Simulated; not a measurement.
## Electronic structure of BFGaH3 in real space

The calculation's input:

```
crystal:
  periodic: [false, false, false]
  atoms:
    - { symbol: B, position_ang: [-0.78576, 0.49069, -0.71702] }
    - { symbol: Ga, position_ang: [0.60628, -0.1411, 0.7087] }
    - { symbol: F, position_ang: [1.10911, -1.79116, 0.29168] }
    - { symbol: H, position_ang: [-1.91607, 0.2266, -0.59256] }
    - { symbol: H, position_ang: [-0.42889, 0.98741, -1.71175] }
    - { symbol: H, position_ang: [1.41533, 0.22756, 2.02095] }
basis:
  gaussian: { orbitals: def2-SVP }
hamiltonian:
  xc: pbe0
relax:
  f_tol: 0.02
  max_steps: 50
output:
  orbitals: {}
```

Run with:

```sh
dft run input.yaml --threads 1 --pin off --max-ram 2048MiB --backend cpu --events-out ev --progress --plain --runs-dir out
```

The fields are those of the run's last geometry, not of the input's.

Level of theory: RKS PBE0/def2-SVP.

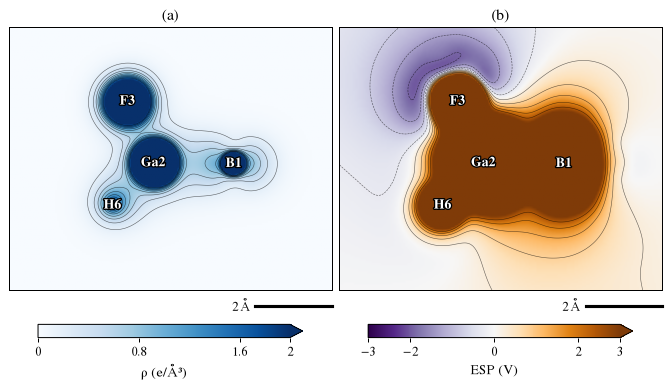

Figure 1. (a) total electron density; (b) electrostatic potential on the plane of atoms B1, Ga2 and F3.

Describe what can be read from this map.

Answer. The section cuts through B, Ga, F and H sites. Ga–F (1.77 Å): ρ is about 0.79 e/Å³ halfway. Ga–B (2.08 Å): the density is about 0.69 e/Å³ at the midpoint. Ga–H (1.57 Å): ρ at the midpoint is about 0.96 e/Å³. In this plane, outside the dense part of the molecule, the potential is most negative (−2.0 V) near F3.

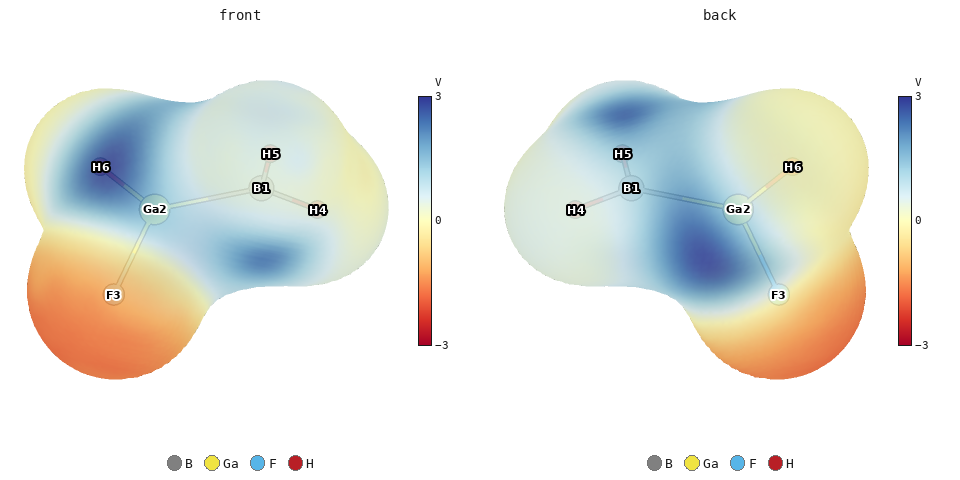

Figure 2. The molecular electrostatic potential painted on the density surface at 0.002 e/bohr³, seen from the front and from behind; red is negative and blue positive.

Which sites attract a positive test charge, and which a negative one?

Answer. A positive charge is drawn to the negative regions and a negative charge to the positive ones. The most negative region (about −1.7 V) lies over F3, the most positive (about +2.8 V) over Ga2.

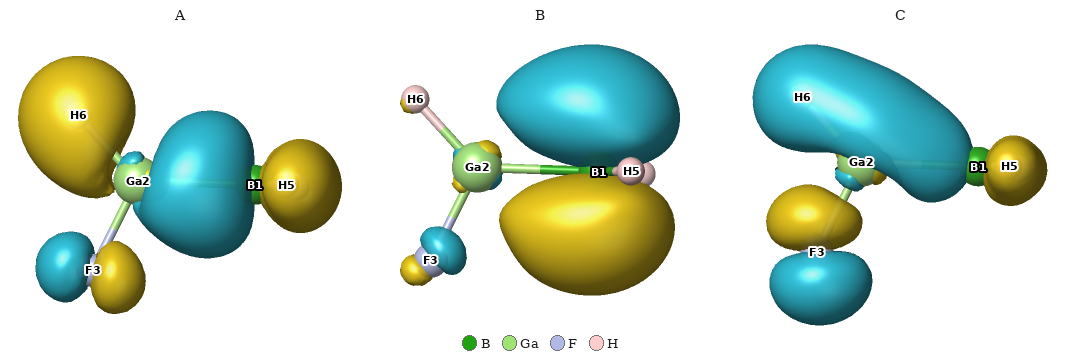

Figure 3. Three frontier orbitals at ±0.1 Å⁻³ᐟ² (yellow and cyan are the two phases), in no order.

Which picture is the HOMO−1, the HOMO and the LUMO?

Answer. C is the HOMO−1 (−10.00 eV). By Hirshfeld shares it lies mainly on F3 (about 45 %), Ga2 (about 25 %), H6 (about 15 %) and B1 (about 10 %). A is the HOMO (−7.97 eV). It lies mainly on B1 (about 30 %), Ga2 (about 30 %), H6 (about 20 %) and F3 (about 10 %). B is the LUMO (−2.71 eV). It lies mainly on B1 (about 65 %), Ga2 (about 20 %), H4 (about 5 %) and H5 (about 5 %).

What is the HOMO–LUMO gap?

Answer. 5.26 eV between the orbital energies.

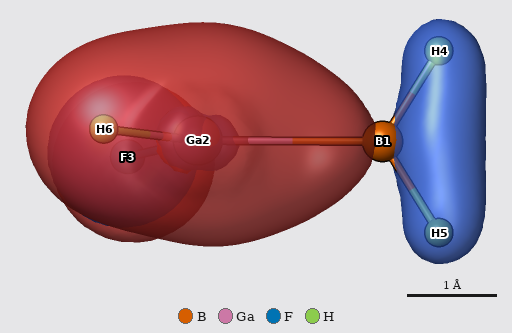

Figure 4. The HOMO−1 at ±0.1 Å⁻³ᐟ² (blue and red are the two phases), seen from one side.

Describe this orbital and give its energy.

Answer. Its weight (Hirshfeld) is mainly on F3 (about 45 %), Ga2 (about 25 %), H6 (about 15 %) and B1 (about 10 %). Its energy is −10.00 eV.

Run time: the PBE0/def2-SVP relaxation behind this (6 atoms in its input) took 15 s of wall time on one thread of Arm Neoverse V2, with a peak memory of 0.14 GiB. The host was shared with other jobs. The program was a development build.
